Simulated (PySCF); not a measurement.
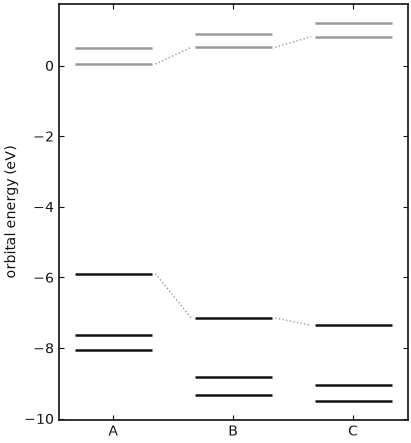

Frontier orbital energies of C₄H₁₀O, SMILES CCOCC at one geometry, def2-SVPD, PySCF, at a PBE0-D3(BJ)/def2-SVP geometry (no frequency check). Empty levels are grey, levels within 0.1 eV stand side by side; all columns show the same few orbitals around the gap. Dotted lines join the HOMOs and the LUMOs.

> The columns come from B3LYP, LDA and PBE0. Which is which?

A: LDA (HOMO −5.90, LUMO 0.04, separation 5.94 eV)
B: B3LYP (HOMO −7.15, LUMO 0.52, separation 7.67 eV)
C: PBE0 (HOMO −7.36, LUMO 0.82, separation 8.18 eV)

Limits of at least one run: empty levels above zero depend strongly on the basis; one conformer of a flexible molecule.

Timing: 3 timed runs behind this (inputs of 15 atoms) took 31 to 37 s of wall time each, on one thread of Arm Neoverse V1. The hosts were shared, so the times are rough.
